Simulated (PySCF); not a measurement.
# C₅H₁₂Si₂: runs on many settings, part 2 of 2

PySCF 2.14.0. Atoms count from 0. Earlier steps stand in the parts before.

## Step 4: Excited states and response: CAM-B3LYP/def2-SVP

The job: settings as JSON, then the geometry in Å.

```
{"job": {"kind": "uv", "xc": "CAM-B3LYP", "basis": "def2-SVP", "nstates": 25, "ntriplets": 2, "tda": true}, "charge": 0, "multiplicity": 1}
C     -1.646629     1.374866    -0.388063
C     -1.777914    -0.146391    -0.396241
C     -1.869435    -0.670819     1.034670
Si    -0.328719    -0.962534    -1.342291
C      1.229314    -0.510112    -0.451016
C      2.225759    -0.192840     0.160939
Si     3.749466     0.287110     1.091989
H     -0.721600     1.674650     0.101915
H     -2.478641     1.830437     0.149479
H     -1.638896     1.771252    -1.401736
H     -2.715799    -0.398283    -0.905595
H     -2.022350    -1.748249     1.046425
H     -2.700429    -0.203837     1.563546
H     -0.953129    -0.450163     1.579702
H     -0.477569    -2.423598    -1.334980
H     -0.263478    -0.444411    -2.715048
H      4.908011    -0.308109     0.420983
H      3.844938     1.749876     1.092397
H      3.627296    -0.219594     2.462001
```

With the program's defaults for keys left out, this is: TDA CAM-B3LYP/def2-SVP, vertical, gas phase, core orbitals frozen in the response.

The log of the run:

```text
coarse grid: 16120 points
cycle   1  E = -776.0831431635  dE =  4.133e-01  |g| = 3.874e-01  |ddm| = 4.232e+00
cycle   2  E = -776.1035867919  dE = -2.044e-02  |g| = 2.969e-01  |ddm| = 7.874e-01
cycle   3  E = -776.1282383965  dE = -2.465e-02  |g| = 4.122e-02  |ddm| = 3.537e-01
cycle   4  E = -776.1285161009  dE = -2.777e-04  |g| = 3.089e-02  |ddm| = 6.859e-02
cycle   5  E = -776.1287432041  dE = -2.271e-04  |g| = 7.884e-03  |ddm| = 2.999e-02
cycle   6  E = -776.1287587969  dE = -1.559e-05  |g| = 1.695e-03  |ddm| = 8.121e-03
cycle   7  E = -776.1287595817  dE = -7.848e-07  |g| = 3.340e-04  |ddm| = 2.008e-03
final grid: 144360 points
cycle   8  E = -776.2458930224  dE = -2.619e-05  |g| = 3.089e-03  |ddm| = 2.239e-02
cycle   9  E = -776.2458935206  dE = -4.981e-07  |g| = 2.853e-03  |ddm| = 6.121e-03
cycle  10  E = -776.2458956367  dE = -2.116e-06  |g| = 2.995e-04  |ddm| = 2.762e-03
cycle  11  E = -776.2458956461  dE = -9.473e-09  |g| = 2.423e-04  |ddm| = 4.245e-04
cycle  12  E = -776.2458956604  dE = -1.431e-08  |g| = 5.035e-05  |ddm| = 2.163e-04
cycle  13  E = -776.2458956611  dE = -6.635e-10  |g| = 1.010e-05  |ddm| = 5.529e-05
converged SCF energy = -776.2458956611

Static polarisability (au): isotropic 100.449, principal 83.624 89.549 128.173

Singlet excitations
state   eV       nm        f      main configurations
  1   5.7272    216.5   0.00001   H-1->L 0.53, H->L+1 0.31, H-2->L+1 0.09
  2   5.9618    208.0   0.00877   H-1->L+1 0.45, H->L 0.40, H-2->L 0.10
  3   5.9637    207.9   0.00457   H->L+1 0.44, H-1->L 0.39, H-2->L+1 0.11
  4   7.6979    161.1   0.41313   H->L 0.42, H-2->L 0.41, H-1->L+1 0.08
  5   7.8143    158.7   0.00672   H-2->L+1 0.73, H->L+1 0.20
  6   8.4375    146.9   0.08198   H->L+2 0.54, H-2->L+2 0.12
  7   8.4760    146.3   0.00067   H-1->L+2 0.89
  8   8.5037    145.8   0.19048   H->L+4 0.33, H->L+2 0.20, H->L+3 0.19
  9   8.7507    141.7   0.90872   H-2->L 0.30, H-1->L+1 0.23, H->L+3 0.17
 10   8.8041    140.8   0.00537   H-3->L 0.36, H-5->L 0.31, H-1->L+4 0.13
 11   8.8935    139.4   0.00009   H-1->L+3 0.27, H-1->L+4 0.24, H-8->L+1 0.24
 12   8.9019    139.3   0.20366   H-4->L 0.37, H-8->L 0.22, H->L+3 0.14
 13   9.0228    137.4   0.05618   H->L+4 0.35, H->L+3 0.26, H-4->L 0.14
 14   9.1161    136.0   0.00394   H-3->L 0.20, H-7->L 0.18, H-6->L+1 0.17
 15   9.2117    134.6   0.00950   H-3->L 0.22, H-4->L+1 0.16, H-8->L+1 0.15
 16   9.2440    134.1   0.00030   H-1->L+3 0.31, H-7->L 0.17, H-4->L+1 0.14
 17   9.2712    133.7   0.03526   H-4->L 0.35, H-8->L 0.32, H-3->L+1 0.08
 18   9.3706    132.3   0.00210   H-5->L 0.49, H-1->L+4 0.22
 19   9.3805    132.2   0.04139   H-3->L+1 0.69, H-8->L 0.12
 20   9.4891    130.7   0.00909   H-4->L+1 0.36, H-8->L+1 0.22, H-7->L 0.17
 21   9.5329    130.1   0.02398   H->L+6 0.17, H-2->L+3 0.14, H-2->L+4 0.11
 22   9.5705    129.5   0.02350   H-2->L+3 0.30, H-2->L+4 0.27
 23   9.6302    128.7   0.00851   H->L+5 0.21, H-8->L+1 0.17, H-7->L 0.16
 24   9.6574    128.4   0.12465   H-7->L+1 0.23, H-6->L 0.23, H-2->L+3 0.20
 25   9.6999    127.8   0.01908   H->L+5 0.49, H-6->L+1 0.32

Triplet excitations (Tamm-Dancoff, eV): 4.7138 5.1466
```

Wall time 40 s (1 thread of Arm Neoverse V2, shared host); peak memory 0.94 GiB.

This run: HOMO -9.06 eV, LUMO 0.85 eV; lowest singlet 5.73 eV.

## Step 5: NMR shieldings: BLYP/LANL2DZ

The job, as its differences from that of step 4:

```diff
@@ -1,2 +1,2 @@
-{"job": {"kind": "uv", "xc": "CAM-B3LYP", "basis": "def2-SVP", "nstates": 25, "ntriplets": 2, "tda": true}, "charge": 0, "multiplicity": 1}
+{"job": {"kind": "nmr", "xc": "BLYP", "basis": "LANL2DZ", "pop": false, "scf": {"conv": 0.001, "max_cycle": 85}}, "charge": 0, "multiplicity": 1}
 C     -1.646629     1.374866    -0.388063
```

Level: GIAO BLYP/LANL2DZ NMR shielding, non-relativistic, gas phase.

The log of the run:

```text
final grid: 144360 points
cycle   1  E = -204.9310621785  dE = -2.347e+00  |g| = 8.818e-01  |ddm| = 4.766e+00
cycle   2  E = -204.7425638227  dE =  1.885e-01  |g| = 1.225e+00  |ddm| = 3.475e+00
cycle   3  E = -205.2334703690  dE = -4.909e-01  |g| = 1.801e-01  |ddm| = 2.007e+00
cycle   4  E = -205.2427453664  dE = -9.275e-03  |g| = 1.042e-01  |ddm| = 3.856e-01
cycle   5  E = -205.2447797173  dE = -2.034e-03  |g| = 5.731e-02  |ddm| = 1.414e-01
cycle   6  E = -205.2456555690  dE = -8.759e-04  |g| = 1.094e-02  |ddm| = 5.958e-02
converged SCF energy = -205.2456555690

GIAO shielding tensors (ppm)
atom      isotropic    diamagn.    paramagn.     s11        s22        s33       span
  0 C      167.359     255.539     -88.180    150.521    161.282    190.272     39.751
  1 C      169.398     242.362     -72.965    165.268    171.452    171.472      6.204
  2 C      167.395     255.432     -88.037    150.530    161.400    190.256     39.726
  3 Si         nan         nan         nan        nan        nan        nan        nan
  4 C       97.098     265.053    -167.955     14.926     19.102    257.266    242.340
  5 C       99.519     262.141    -162.622     16.473     18.918    263.165    246.692
  6 Si         nan         nan         nan        nan        nan        nan        nan
  7 H       31.423      32.725      -1.301     26.697     31.653     35.920      9.223
  8 H       31.828      32.274      -0.447     27.800     29.392     38.292     10.492
  9 H       31.738      32.240      -0.502     27.296     29.684     38.236     10.940
 10 H       31.469      31.244       0.225     27.789     28.824     37.793     10.004
 11 H       31.743      32.136      -0.393     27.290     29.696     38.242     10.952
 12 H       31.834      32.201      -0.367     27.798     29.398     38.307     10.509
 13 H       31.428      32.611      -1.184     26.703     31.652     35.928      9.226
 14 H       28.893      31.043      -2.150     26.251     28.057     32.370      6.119
 15 H       28.884      31.055      -2.172     26.238     28.051     32.361      6.123
 16 H       29.328      29.016       0.311     26.855     28.398     32.730      5.874
 17 H       29.260      30.078      -0.817     26.583     28.748     32.449      5.867
 18 H       29.263      30.026      -0.764     26.588     28.753     32.448      5.861
```

Run time: 11 s. Hardware: 1 thread of Arm Neoverse V2, shared host; peak memory 0.53 GiB.

A normal end doesn't make this result sound: the shieldings of some atoms came out as not-a-number; the SCF threshold of 0.001 Eh is far too loose; the basis LANL2DZ leaves the core to a potential or lacks core functions, which properties at the nuclei need.

## Step 6: TDDFT and polarisability: B3LYP/pcseg-1

The job, as its differences from that of step 5:

```diff
@@ -1,2 +1,2 @@
-{"job": {"kind": "nmr", "xc": "BLYP", "basis": "LANL2DZ", "pop": false, "scf": {"conv": 0.001, "max_cycle": 85}}, "charge": 0, "multiplicity": 1}
+{"job": {"kind": "uv", "xc": "B3LYP", "basis": "pcseg-1", "nstates": 12, "ntriplets": 2, "tda": true}, "charge": 0, "multiplicity": 1}
 C     -1.646629     1.374866    -0.388063
```

With the program's defaults for keys left out, this is: TDA B3LYP/pcseg-1, vertical, gas phase, core orbitals frozen in the response.

The log of the run:

```text
coarse grid: 16120 points
cycle   1  E = -776.5617894903  dE =  3.232e-01  |g| = 4.998e-01  |ddm| = 4.562e+00
cycle   2  E = -776.5251469590  dE =  3.664e-02  |g| = 6.111e-01  |ddm| = 1.282e+00
cycle   3  E = -776.6310233714  dE = -1.059e-01  |g| = 6.710e-02  |ddm| = 7.550e-01
cycle   4  E = -776.6312135773  dE = -1.902e-04  |g| = 6.318e-02  |ddm| = 1.167e-01
cycle   5  E = -776.6322024955  dE = -9.889e-04  |g| = 1.406e-02  |ddm| = 6.080e-02
cycle   6  E = -776.6322511729  dE = -4.868e-05  |g| = 3.896e-03  |ddm| = 1.589e-02
cycle   7  E = -776.6322551540  dE = -3.981e-06  |g| = 5.138e-04  |ddm| = 4.900e-03
final grid: 144360 points
cycle   8  E = -776.6828942633  dE = -2.674e-05  |g| = 5.895e-03  |ddm| = 3.233e-02
cycle   9  E = -776.6828881431  dE =  6.120e-06  |g| = 7.600e-03  |ddm| = 1.365e-02
cycle  10  E = -776.6829035780  dE = -1.543e-05  |g| = 9.374e-04  |ddm| = 7.869e-03
cycle  11  E = -776.6829037685  dE = -1.904e-07  |g| = 4.100e-04  |ddm| = 1.129e-03
cycle  12  E = -776.6829038105  dE = -4.207e-08  |g| = 9.706e-05  |ddm| = 4.402e-04
cycle  13  E = -776.6829038128  dE = -2.271e-09  |g| = 2.732e-05  |ddm| = 1.101e-04
cycle  14  E = -776.6829038130  dE = -2.051e-10  |g| = 3.574e-06  |ddm| = 3.946e-05
converged SCF energy = -776.6829038130

Static polarisability (au): isotropic 102.727, principal 85.261 91.274 131.646

Singlet excitations
state   eV       nm        f      main configurations
  1   5.6543    219.3   0.00006   H-1->L 0.63, H->L+1 0.31
  2   5.8148    213.2   0.01551   H->L 0.50, H-1->L+1 0.43
  3   5.8188    213.1   0.00525   H->L+1 0.59, H-1->L 0.34
  4   6.8977    179.7   0.24738   H-2->L 0.62, H->L 0.26, H-1->L+1 0.09
  5   6.9618    178.1   0.00276   H-2->L+1 0.90, H->L+1 0.09
  6   7.3323    169.1   0.00171   H->L+2 0.95
  7   7.4038    167.5   0.00290   H-1->L+2 0.99
  8   7.6047    163.0   0.09324   H->L+3 0.85
  9   7.8155    158.6   0.00189   H-1->L+3 0.94
 10   7.8875    157.2   0.28045   H->L+4 0.39, H-4->L 0.12, H-1->L+1 0.10
 11   7.9323    156.3   0.00257   H-3->L 0.91
 12   7.9633    155.7   0.01638   H-4->L 0.80, H->L+4 0.15

Triplet excitations (Tamm-Dancoff, eV): 4.7223 5.1051
```

It took 27 s on 1 thread of Arm Neoverse V2, shared host; peak memory 0.87 GiB.

Key values: HOMO -7.58 eV, LUMO -0.56 eV; lowest singlet 5.65 eV.

## Step 7: Run by run: electronic excitations

Excitations and ground-state properties, with basis size and wall time:

```
               run  lowest singlet (eV)  brightest (eV)      f  gap (eV)  α (Å³)  μ (D)  functions  time
    PBE0/def2-SVPD                 5.64            6.84  0.274      7.34   17.13   0.68        244  53 s
CAM-B3LYP/def2-SVP                 5.73            8.75  0.909      9.91   14.88   0.58        166  40 s
     B3LYP/pcseg-1                 5.65            7.89  0.280      7.02   15.22   0.61        166  27 s
```

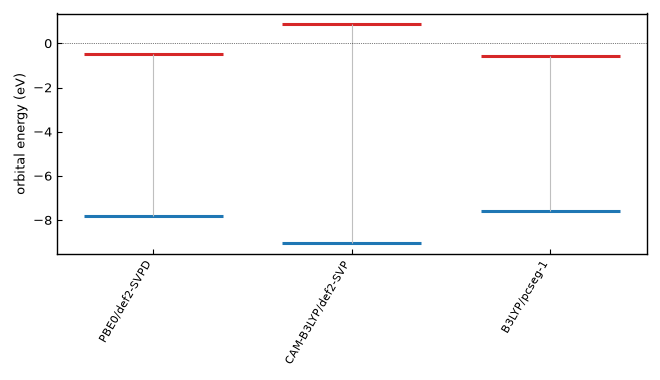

HOMO (blue) and LUMO (red) run by run.

## Step 8: Summary of results

What follows sums up all 2 parts.

| quantity | value |
| --- | --- |
| 13C shifts against TMS (PBE0/pcSseg-1, means over atoms taken as alike) | 117.7, 113.9, 20.8, 17.0 ppm |
| 1H shifts against TMS (PBE0/pcSseg-1, means over atoms taken as alike) | 4.37, 4.25, 1.25, 1.07 ppm |
| 29Si shifts against TMS (PBE0/pcSseg-1) | -57.1, -100.0 ppm |
| lowest singlet (PBE0/def2-SVPD) | 5.64 eV (220 nm), f = 0.000 |
| brightest single state of those computed | state 4, 6.84 eV, f = 0.274 |
| lowest triplet | 4.62 eV |
| range of the lowest singlet | 5.64 to 5.73 eV |
| property runs in this session | 5, of which 0 failed and 1 gave unsound results |

Single values in the summary come from the first sound run of each kind (PBE0/pcSseg-1; PBE0/def2-SVPD), which need not be the best level. The first singlet state (HOMO−1→LUMO 0.51, HOMO→LUMO+1 0.38) lies at 5.64 eV and is dark; of the 6 states computed, the strongest absorption comes from state 4 at 6.84 eV. The lowest triplet lies 1.02 eV below the lowest singlet (triplets in Tamm-Dancoff, singlets in full TDDFT). The lowest singlet runs from 5.64 eV (PBE0/def2-SVPD) to 5.73 eV (CAM-B3LYP/def2-SVP), while the orbital gap spans 7.02 to 9.91 eV. Some runs use the Tamm-Dancoff approximation and others full TDDFT, which shifts states apart from functional and basis. The lowest state need not be the same one in every run. The runs solved for a few states only, so the brightest column depends on that window.
